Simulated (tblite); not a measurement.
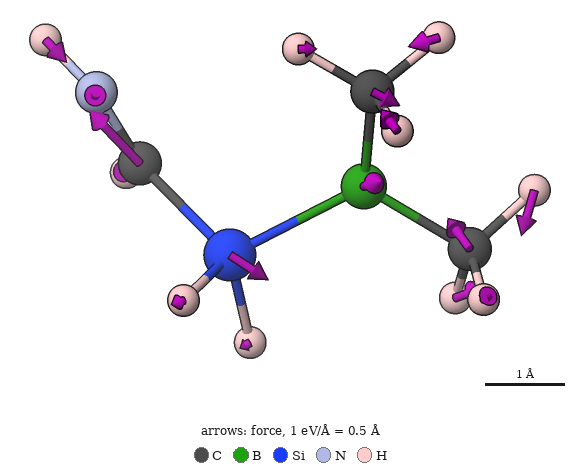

Starting geometry of C$_{3}$H$_{10}$BNSi with the computed forces as purple arrows. Style: ball-and-stick. Shown from a free direction.

Method: tblite, GFN2-xTB geometry optimisation, gas phase. 

> What follows when this structure is relaxed?

It isn't relaxed: the largest force vector, on a C atom, is 2.12 eV/Å. The final displacements have little in common with the starting forces (cosine between the two patterns 0.20). An H atom moves most after the best rigid fit: 1.35 Å. By element the largest moves are H 1.35 Å, N 0.82 Å, C 0.33 Å, B 0.23 Å, Si 0.20 Å. Some distances before and after: C–Si 1.847 → 1.911 Å, H–Si 1.448 → 1.480 Å, C–H 1.121 → 1.090 Å, C–H 1.073 → 1.101 Å. Among the angles between lasting bonds that change: B–Si–H 107.4° → 118.2°, C–Si–H 112.9° → 102.6°, B–C–H 103.6° → 111.8°. Among other motions, groups turn about C–Si by about 65°, B–C by about 40°. After 135 geometry steps the energy has fallen by 10.1 kcal/mol.

Run time: the GFN2-xTB geometry optimisation behind this (16 atoms in its input) took 1.4 s (wall time) on one thread of Arm Neoverse N1, with a peak memory of 0.18 GiB. The host was shared with other jobs.
